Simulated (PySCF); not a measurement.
## Run report: BNH₆, geometry relaxation

The run: geometry relaxation of BNH₆. Method and program: B3LYP/6-31G*, RKS (PySCF 2.14.0).

The geometry comes from this level: PBE0-D4/def2-TZVP symmetrised.

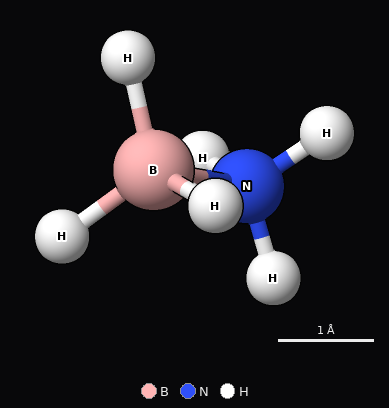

*The starting structure (ball-and-stick view, seen at a tilt).*

Bond lengths as drawn: B–H 1.21 Å, B–N 1.64 Å and H–N 1.01 Å.

### Input file (job.py)
```python
import numpy
from pyscf import gto, dft, symm
from pyscf.hessian import thermo
from pyscf.geomopt.geometric_solver import kernel as optimise

system = gto.M(
    atom='input.xyz',
    verbose=3,
    max_memory=1860,
    spin=0,
    basis='6-31g*',
)

myscf = dft.RKS(system, xc='b3lyp')
myscf.conv_tol = 1e-10
myscf.grids.level = 4
converged, mol_eq = optimise(myscf, maxsteps=80)
print('converged:', converged)
print(mol_eq.tostring())

myscf.reset(mol_eq)
system = mol_eq
myscf.kernel()
e_final = myscf.e_tot
print('Final energy', e_final)
hess = myscf.Hessian().kernel()
modes = thermo.harmonic_analysis(system, hess)
print('frequencies (1/cm)', numpy.round(modes['freq_wavenumber'], 1))
symm.geom.TOLERANCE = 1e-3  # for the symmetry number
th = thermo.thermo(myscf, modes['freq_au'], 298.15, 101325)
thermo.dump_thermo(system, th)
```

### File input.xyz
```
8

B     -0.220519     0.280444    -0.835457
N      0.177281    -0.225456     0.671643
H     -0.107364    -0.698754    -1.541006
H     -1.361799     0.679365    -0.747294
H      0.575219     1.156256    -1.098489
H      0.110680     0.536416     1.338858
H      1.127652    -0.580826     0.695395
H     -0.442690    -0.967442     0.980109
```

Run on 1 thread of Arm Neoverse V1, 24 GiB of memory available, shared host.

Launched with:
```bash
OMP_NUM_THREADS=1 python job.py
```

### Log
```
#|     Arguments passed to driver run_optimizer():      |#
customengine              <pyscf.geomopt.geometric_solver.PySCFEngine object>
maxiter                   80
----------------------------------------------------------
Custom engine selected.
Bonds will be generated from interatomic distances less than 1.20 times sum of covalent radii
24 internal coordinates being used (instead of 24 Cartesians)
Internal coordinate system (atoms numbered from 1):
Distance 1-2
Distance 1-3
Distance 1-4
Distance 1-5
Distance 2-6
Distance 2-7
Distance 2-8
Angle 2-1-3
Angle 2-1-4
Angle 2-1-5
Angle 3-1-4
Angle 3-1-5
Angle 4-1-5
Angle 1-2-6
Angle 1-2-7
Angle 1-2-8
Angle 6-2-7
Angle 6-2-8
Angle 7-2-8
Dihedral 3-1-2-6
Dihedral 3-1-2-7
Dihedral 3-1-2-8
Dihedral 4-1-2-6
Dihedral 4-1-2-7
Dihedral 4-1-2-8
Dihedral 5-1-2-6
Dihedral 5-1-2-7
Dihedral 5-1-2-8
Translation-X 1-8
Translation-Y 1-8
Translation-Z 1-8
Rotation-A 1-8
Rotation-B 1-8
Rotation-C 1-8
<class 'geometric.internal.Distance'> : 7
<class 'geometric.internal.Angle'> : 12
<class 'geometric.internal.Dihedral'> : 9
<class 'geometric.internal.TranslationX'> : 1
<class 'geometric.internal.TranslationY'> : 1
<class 'geometric.internal.TranslationZ'> : 1
<class 'geometric.internal.RotationA'> : 1
<class 'geometric.internal.RotationB'> : 1
<class 'geometric.internal.RotationC'> : 1
> ===== Optimization Info: ====
> Job type: Energy minimization
> Maximum number of optimization cycles: 80
> Initial / maximum trust radius (Angstrom): 0.100 / 0.300
> Convergence Criteria:
> Will converge when all 5 criteria are reached:
>  |Delta-E| < 1.00e-06
>  RMS-Grad  < 3.00e-04
>  Max-Grad  < 4.50e-04
>  RMS-Disp  < 1.20e-03
>  Max-Disp  < 1.80e-03
> === End Optimization Info ===

Geometry optimization cycle 1
Cartesian coordinates (Angstrom)
 Atom        New coordinates             dX        dY        dZ
   B  -0.220519   0.280444  -0.835457    0.000000  0.000000  0.000000
   N   0.177281  -0.225456   0.671643    0.000000  0.000000 -0.000000
   H  -0.107364  -0.698754  -1.541006    0.000000  0.000000  0.000000
   H  -1.361799   0.679365  -0.747294    0.000000  0.000000  0.000000
   H   0.575219   1.156256  -1.098489    0.000000  0.000000  0.000000
   H   0.110680   0.536416   1.338858   -0.000000  0.000000  0.000000
   H   1.127652  -0.580826   0.695395    0.000000  0.000000 -0.000000
   H  -0.442690  -0.967442   0.980109    0.000000  0.000000  0.000000

WARN: Mole.unit (angstrom) is changed to Bohr

converged SCF energy = -83.2113037332573
--------------- RKS_Scanner gradients ---------------
         x                y                z
0 B     0.0019263711    -0.0024496558     0.0072988374
1 N     0.0000522687    -0.0000676659     0.0001948554
2 H    -0.0001302270     0.0002512850    -0.0003768528
3 H    -0.0000012617     0.0001097970    -0.0004584268
4 H    -0.0002003711     0.0000609064    -0.0004223017
5 H     0.0001488109    -0.0032458887    -0.0035868543
6 H    -0.0044428964     0.0017977698    -0.0006823284
7 H     0.0026470319     0.0035429308    -0.0019677442
----------------------------------------------
cycle 1: E = -83.2113037333  dE = -83.2113  norm(grad) = 0.0115753
Step    0 : Gradient = 4.092e-03/7.936e-03 (rms/max) Energy = -83.2113037333
Hessian Eigenvalues: 2.30000e-02 5.00000e-02 5.00000e-02 ... 4.51587e-01 4.51588e-01 4.51590e-01

Geometry optimization cycle 2
Cartesian coordinates (Angstrom)
 Atom        New coordinates             dX        dY        dZ
   B  -0.223395   0.284107  -0.846357   -0.002876  0.003663 -0.010900
   N   0.178368  -0.226824   0.675758    0.001087 -0.001368  0.004115
   H  -0.108896  -0.697702  -1.548033   -0.001532  0.001052 -0.007027
   H  -1.364684   0.681904  -0.753471   -0.002885  0.002539 -0.006177
   H   0.574421   1.159308  -1.105047   -0.000798  0.003052 -0.006558
   H   0.112362   0.537181   1.349153    0.001682  0.000765  0.010295
   H   1.133675  -0.584831   0.702947    0.006023 -0.004005  0.007552
   H  -0.443368  -0.973096   0.988878   -0.000678 -0.005654  0.008769
converged SCF energy = -83.211539387879
--------------- RKS_Scanner gradients ---------------
         x                y                z
0 B     0.0010031272    -0.0012756996     0.0038005150
1 N    -0.0004371538     0.0005555508    -0.0016564815
2 H    -0.0001297073     0.0001265032    -0.0005435356
3 H    -0.0001873398     0.0001898249    -0.0005069355
4 H    -0.0000983346     0.0002117741    -0.0005230424
5 H    -0.0000595144     0.0001159789    -0.0001704605
6 H     0.0000012243     0.0000493273    -0.0002089017
7 H    -0.0000925816     0.0000262299    -0.0001919360
----------------------------------------------
cycle 2: E = -83.2115393879  dE = -0.000235655  norm(grad) = 0.00463076
Step    1 : Displace = 8.995e-03/1.186e-02 (rms/max) Trust = 1.000e-01 (=) Grad = 1.637e-03/4.133e-03 (rms/max) E (change) = -83.2115393879 (-2.357e-04) Quality = 1.240
Hessian Eigenvalues: 2.30000e-02 5.00000e-02 5.00000e-02 ... 4.51588e-01 4.51589e-01 5.15030e-01

Geometry optimization cycle 3
Cartesian coordinates (Angstrom)
 Atom        New coordinates             dX        dY        dZ
   B  -0.225482   0.286769  -0.854268   -0.002087  0.002662 -0.007911
   N   0.178650  -0.227165   0.676826    0.000282 -0.000341  0.001067
   H  -0.108836  -0.698822  -1.549235    0.000060 -0.001119 -0.001201
   H  -1.366201   0.682519  -0.753684   -0.001517  0.000615 -0.000214
   H   0.575337   1.160522  -1.105704    0.000915  0.001213 -0.000657
   H   0.113176   0.536074   1.352106    0.000814 -0.001107  0.002954
   H   1.134351  -0.585788   0.705994    0.000676 -0.000957  0.003047
   H  -0.442477  -0.974000   0.991888    0.000891 -0.000904  0.003010
converged SCF energy = -83.2115829080894
--------------- RKS_Scanner gradients ---------------
         x                y                z
0 B     0.0002623751    -0.0003337627     0.0009939982
1 N    -0.0003513339     0.0004467692    -0.0013309405
2 H    -0.0000255786     0.0000004624    -0.0001404246
3 H    -0.0000737450     0.0000532929    -0.0001098431
4 H     0.0000006184     0.0000716319    -0.0001233216
5 H    -0.0000096527     0.0003279462     0.0003924212
6 H     0.0004648481    -0.0001932340     0.0000922588
7 H    -0.0002678111    -0.0003735801     0.0002250545
----------------------------------------------
cycle 3: E = -83.2115829081  dE = -4.35202e-05  norm(grad) = 0.00202713
Step    2 : Displace = 3.799e-03/8.613e-03 (rms/max) Trust = 1.414e-01 (+) Grad = 7.167e-04/1.447e-03 (rms/max) E (change) = -83.2115829081 (-4.352e-05) Quality = 1.209
Hessian Eigenvalues: 2.30000e-02 4.99999e-02 5.00000e-02 ... 4.51588e-01 4.51589e-01 5.25402e-01

Geometry optimization cycle 4
Cartesian coordinates (Angstrom)
 Atom        New coordinates             dX        dY        dZ
   B  -0.226077   0.287534  -0.856527   -0.000595  0.000765 -0.002260
   N   0.178905  -0.227473   0.677792    0.000255 -0.000309  0.000967
   H  -0.108800  -0.699109  -1.549436    0.000036 -0.000287 -0.000201
   H  -1.366536   0.682643  -0.753660   -0.000335  0.000124  0.000024
   H   0.575574   1.160785  -1.105784    0.000237  0.000263 -0.000081
   H   0.113374   0.535605   1.352535    0.000198 -0.000468  0.000428
   H   1.134196  -0.585871   0.706652   -0.000155 -0.000083  0.000658
   H  -0.442085  -0.973947   0.992448    0.000391  0.000052  0.000560
converged SCF energy = -83.2115874103236
--------------- RKS_Scanner gradients ---------------
         x                y                z
0 B     0.0000305936    -0.0000389959     0.0001159415
1 N    -0.0001270780     0.0001615581    -0.0004814738
2 H    -0.0000015416    -0.0000030825    -0.0000126635
3 H    -0.0000091098     0.0000051580    -0.0000077844
4 H     0.0000025569     0.0000080654    -0.0000098920
5 H     0.0000171746     0.0000550341     0.0001697412
6 H     0.0001329335    -0.0000720981     0.0000964734
7 H    -0.0000458045    -0.0001160995     0.0001288504
----------------------------------------------
cycle 4: E = -83.2115874103  dE = -4.50223e-06  norm(grad) = 0.000622069
Step    3 : Displace = 1.055e-03/2.468e-03 (rms/max) Trust = 2.000e-01 (+) Grad = 2.199e-04/5.235e-04 (rms/max) E (change) = -83.2115874103 (-4.502e-06) Quality = 1.172
Hessian Eigenvalues: 2.30000e-02 4.99989e-02 5.00000e-02 ... 4.51588e-01 4.51589e-01 4.86315e-01

Geometry optimization cycle 5
Cartesian coordinates (Angstrom)
 Atom        New coordinates             dX        dY        dZ
   B  -0.226125   0.287603  -0.856716   -0.000048  0.000069 -0.000189
   N   0.179019  -0.227604   0.678224    0.000114 -0.000131  0.000432
   H  -0.108755  -0.699191  -1.549314    0.000045 -0.000082  0.000122
   H  -1.366539   0.682615  -0.753517   -0.000003 -0.000027  0.000143
   H   0.575643   1.160774  -1.105655    0.000069 -0.000011  0.000130
   H   0.113318   0.535726   1.352363   -0.000057  0.000120 -0.000172
   H   1.134187  -0.585805   0.706455   -0.000008  0.000065 -0.000196
   H  -0.442167  -0.973899   0.992266   -0.000082  0.000048 -0.000182
converged SCF energy = -83.2115878045294
--------------- RKS_Scanner gradients ---------------
         x                y                z
0 B    -0.0000052304     0.0000065796    -0.0000197483
1 N    -0.0000275010     0.0000348620    -0.0001042542
2 H     0.0000012276    -0.0000000920     0.0000066756
3 H     0.0000034569    -0.0000026033     0.0000053523
4 H    -0.0000000040    -0.0000034168     0.0000059898
5 H     0.0000087363    -0.0000089827     0.0000362411
6 H     0.0000121810    -0.0000127415     0.0000339931
7 H     0.0000068589    -0.0000140637     0.0000349394
----------------------------------------------
cycle 5: E = -83.2115878045  dE = -3.94206e-07  norm(grad) = 0.000133583
```

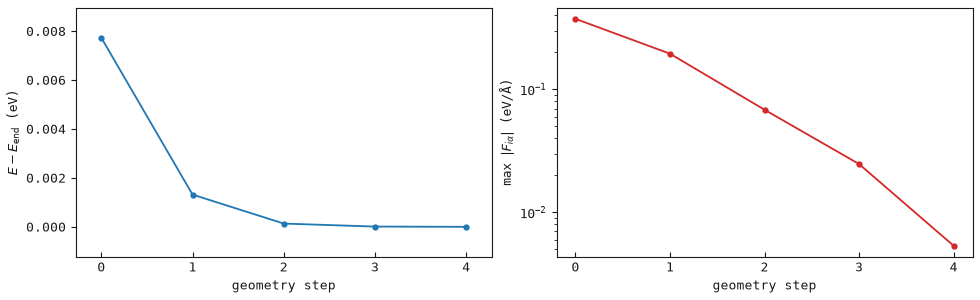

*Progress of the relaxation, step by step (steps are counted from 0).*

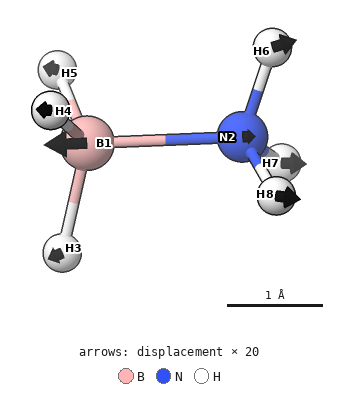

*The starting structure with the displacements as black arrows, magnified 20 times (ball-and-stick view, seen at a tilt). The two geometries are laid on each other by the best rigid fit.*

The largest move after the best rigid fit is that of B1, 0.023 Å. By element the largest moves are B 0.023 Å, H 0.014 Å, N 0.007 Å. Among the contacts that change: B1–N2 1.639 → 1.669 Å, N2–H6 1.015 → 1.021 Å. The energy falls by 0.008 eV in 4 geometry steps. The largest force component goes from 0.38 to 0.0054 eV/Å. (Atoms are counted from 1 in the order of the input.)

```
Step    4 : Displace = 2.389e-04/4.562e-04 (rms/max) Trust = 2.828e-01 (+) Grad = 4.723e-05/1.133e-04 (rms/max) E (change) = -83.2115878045 (-3.942e-07) Quality = 1.202
Hessian Eigenvalues: 2.30000e-02 4.99989e-02 5.00000e-02 ... 4.51588e-01 4.51589e-01 4.86315e-01
Converged! =D

converged: True
B          -0.22612487        0.28760300       -0.85671584
N           0.17901922       -0.22760402        0.67822448
H          -0.10875532       -0.69919113       -1.54931362
H          -1.36653913        0.68261545       -0.75351691
H           0.57564310        1.16077370       -1.10565455
H           0.11331793        0.53572566        1.35236253
H           1.13418740       -0.58580528        0.70645548
H          -0.44216709       -0.97389950        0.99226633
converged SCF energy = -83.2115878045314
Final energy -83.21158780453138
frequencies (1/cm) [ 265.4  638.7  642.5  642.5 1074.2 1074.2 1195.6 1204.4 1204.4 1364.2
 1708.1 1708.1 2479.5 2540.2 2540.2 3443.6 3556.7 3556.7]
temperature 298.1500 [K]
pressure 101325.00 [Pa]
Rotational constants [GHz] 73.27902 17.57239 17.57239
Symmetry number 3
Zero-point energy (ZPE) 0.07026 [Eh]   184459.603 [J/mol]
                           tot       elec      trans        rot        vib
Entropy [J/mol/K]       239.711      0.000    151.519     75.344     12.848
Cv [J/mol/K]             49.990      0.000     12.472     12.472     25.047
Cp [J/mol/K]             58.305      0.000     20.786     12.472     25.047
Internal energy [J/mol]                      3718.434   3718.434 187083.159
Internal energy [Eh]   -83.13750  -83.21159
Enthalpy [J/mol]                             6197.391   3718.434 187083.159
Enthalpy [Eh]          -83.13655
Gibbs free energy [J/mol]                  -38978.004 -18745.246 183252.469
Gibbs free energy [Eh] -83.16378
```

### Trajectory as extended XYZ (Å, eV, eV/Å), 5 frames, from step=0 to step=4
```
8
Properties=species:S:1:pos:R:3:forces:R:3 step=0 energy=-2264.29493
B    -0.2205    0.2804   -0.8355   -0.0991   0.1260  -0.3753
N     0.1773   -0.2255    0.6716   -0.0027   0.0035  -0.0100
H    -0.1074   -0.6988   -1.5410    0.0067  -0.0129   0.0194
H    -1.3618    0.6794   -0.7473    0.0001  -0.0056   0.0236
H     0.5752    1.1563   -1.0985    0.0103  -0.0031   0.0217
H     0.1107    0.5364    1.3389   -0.0077   0.1669   0.1844
H     1.1277   -0.5808    0.6954    0.2285  -0.0924   0.0351
H    -0.4427   -0.9674    0.9801   -0.1361  -0.1822   0.1012
8
Properties=species:S:1:pos:R:3:forces:R:3 step=1 energy=-2264.30134
B    -0.2234    0.2841   -0.8464   -0.0516   0.0656  -0.1954
N     0.1784   -0.2268    0.6758    0.0225  -0.0286   0.0852
H    -0.1089   -0.6977   -1.5480    0.0067  -0.0065   0.0279
H    -1.3647    0.6819   -0.7535    0.0096  -0.0098   0.0261
H     0.5744    1.1593   -1.1050    0.0051  -0.0109   0.0269
H     0.1124    0.5372    1.3492    0.0031  -0.0060   0.0088
H     1.1337   -0.5848    0.7029   -0.0001  -0.0025   0.0107
H    -0.4434   -0.9731    0.9889    0.0048  -0.0013   0.0099
8
Properties=species:S:1:pos:R:3:forces:R:3 step=2 energy=-2264.30252
B    -0.2255    0.2868   -0.8543   -0.0135   0.0172  -0.0511
N     0.1787   -0.2272    0.6768    0.0181  -0.0230   0.0684
H    -0.1088   -0.6988   -1.5492    0.0013   0.0000   0.0072
H    -1.3662    0.6825   -0.7537    0.0038  -0.0027   0.0056
H     0.5753    1.1605   -1.1057    0.0000  -0.0037   0.0063
H     0.1132    0.5361    1.3521    0.0005  -0.0169  -0.0202
H     1.1344   -0.5858    0.7060   -0.0239   0.0099  -0.0047
H    -0.4425   -0.9740    0.9919    0.0138   0.0192  -0.0116
8
Properties=species:S:1:pos:R:3:forces:R:3 step=3 energy=-2264.30265
B    -0.2261    0.2875   -0.8565   -0.0016   0.0020  -0.0060
N     0.1789   -0.2275    0.6778    0.0065  -0.0083   0.0248
H    -0.1088   -0.6991   -1.5494    0.0001   0.0002   0.0007
H    -1.3665    0.6826   -0.7537    0.0005  -0.0003   0.0004
H     0.5756    1.1608   -1.1058   -0.0001  -0.0004   0.0005
H     0.1134    0.5356    1.3525   -0.0009  -0.0028  -0.0087
H     1.1342   -0.5859    0.7067   -0.0068   0.0037  -0.0050
H    -0.4421   -0.9739    0.9924    0.0024   0.0060  -0.0066
8
Properties=species:S:1:pos:R:3:forces:R:3 step=4 energy=-2264.30266
B    -0.2261    0.2876   -0.8567    0.0003  -0.0003   0.0010
N     0.1790   -0.2276    0.6782    0.0014  -0.0018   0.0054
H    -0.1088   -0.6992   -1.5493   -0.0001   0.0000  -0.0003
H    -1.3665    0.6826   -0.7535   -0.0002   0.0001  -0.0003
H     0.5756    1.1608   -1.1057    0.0000   0.0002  -0.0003
H     0.1133    0.5357    1.3524   -0.0004   0.0005  -0.0019
H     1.1342   -0.5858    0.7065   -0.0006   0.0007  -0.0017
H    -0.4422   -0.9739    0.9923   -0.0004   0.0007  -0.0018
```

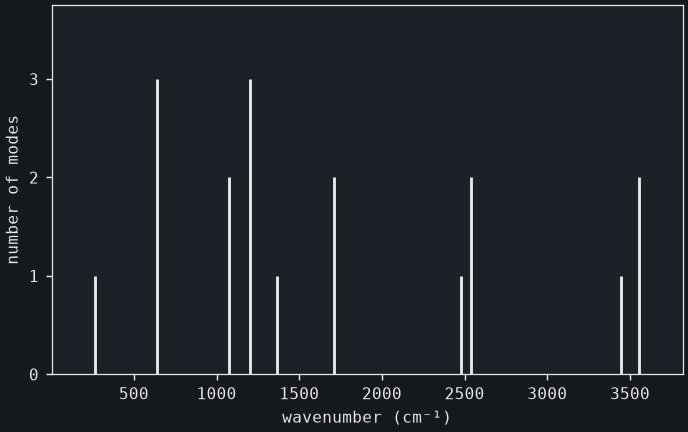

*Harmonic vibrational wavenumbers from the force constants; neighbouring modes closer than 15 cm⁻¹ are counted in one stick.*

18 modes from 265 to 3557 cm⁻¹, none imaginary.

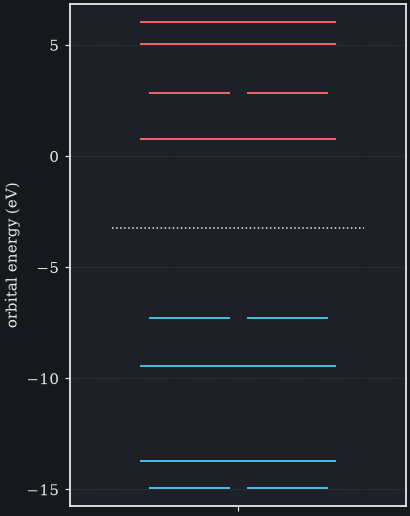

*Orbital energies near the frontier; the dotted line parts filled from empty levels, and levels within 0.02 eV of each other stand side by side.*

Highest filled −7.28 eV, lowest empty 0.78 eV, 8.06 eV apart.

### Key numbers

| quantity | value |
| --- | --- |
| outcome | converged |
| total energy | −83.211588 hartree |
| basis functions | 40 |
| HOMO | −7.28 eV |
| LUMO | 0.78 eV |
| zero-point energy | 0.070257 hartree |
| dipole moment | 5.60 D |
| wavenumbers, lowest and highest | 265 and 3557 cm⁻¹ |
| wall time | 63 s |
| peak memory | 0.64 GiB |
